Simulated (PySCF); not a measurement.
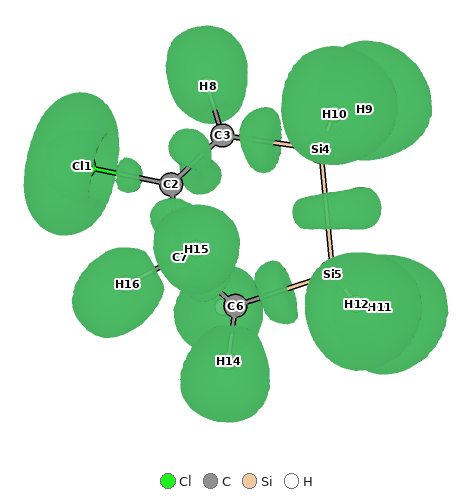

Figure 1: C₄H₉ClSi₂ (SMILES ClC1=C[SiH2][SiH2]CC1). Isosurface of the ELF at 0.8 (green), seen across its widest extent. Core shells and regions of very low density are left out.

Geometry: GFN2-xTB.

The calculation used PySCF, PBE0/pcSseg-1, SCF density, gas phase, non-relativistic.

```xyz
16

Cl    2.3802    2.1535    0.7880
C     1.0518    1.1929    0.1693
C    -0.1472    1.7437    0.0477
Si   -1.6694    0.8106   -0.5572
Si   -1.1732   -1.3880   -0.0565
C     0.6197   -1.2667    0.5932
C     1.4396   -0.2168   -0.1709
H    -0.2644    2.7776    0.3410
H    -2.8266    1.4078    0.1218
H    -1.8413    1.0964   -1.9899
H    -1.9882   -2.0585    0.9637
H    -1.1595   -2.2817   -1.2255
H     0.6293   -1.0134    1.6542
H     1.1266   -2.2279    0.5015
H     1.3153   -0.3709   -1.2477
H     2.4998   -0.3497    0.0557
```

Q: Describe the localisation domains.

A: The ELF exceeds this value in three regions between bonded C–C atoms (shared pairs), one region between bonded C–Cl atoms (shared pairs), two regions between bonded C–Si atoms (shared pairs), one region between bonded Si–Si atoms (shared pairs), nine regions around hydrogen nuclei and one ring or bowl of non-bonding electrons around Cl.

Values along some short contacts:
C–C (1.33 Å): the ELF peaks at about 0.95 between the atoms (a multiple bond). C–Cl (1.75 Å): the ELF peaks at about 0.90 between the atoms; a shared electron pair.

Time and hardware: the PBE0/pcSseg-1 NMR shielding run behind this (16 atoms in its input) took 42 s of wall time on one thread of Arm Neoverse V1, with a peak memory of 0.89 GiB. The host was shared with other jobs, which can slow a run.
